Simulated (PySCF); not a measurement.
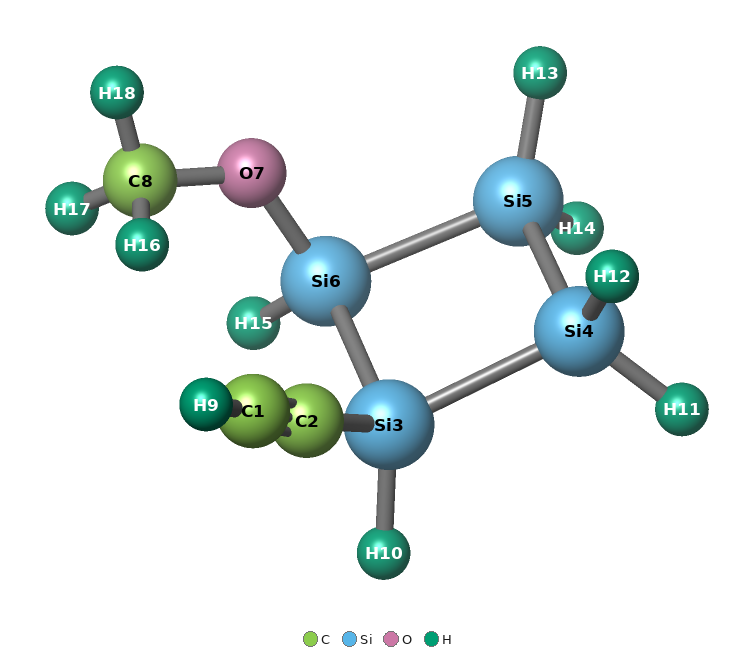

Computed geometry: GFN2-xTB optimisation. No frequency run is at hand to confirm it as a minimum. Electric field gradients from the ground-state density, PBE0/pcSseg-1 (PySCF 2.14.0), non-relativistic apart from any core potentials.

Give the largest field-gradient component, the quadrupole coupling constant and the asymmetry for 17O at O7 (Q = −25.6 mb).

| atom | V_zz (a.u.) | e²qQ/h (MHz) | η |
| --- | --- | --- | --- |
| O7 | 1.722 | −10.36 | 0.38 |

The geometry is semi-empirical. Around Si such bond lengths and angles can be off by a tenth of an ångström or more and by several degrees, and values that hang on the shape move with them.

Run time: the PBE0/pcSseg-1 NMR shielding run behind this (18 atoms in its input) took 2 min on one thread of Intel Xeon at 2.5 GHz, with a peak memory of 1 GiB. The host was shared with other jobs.
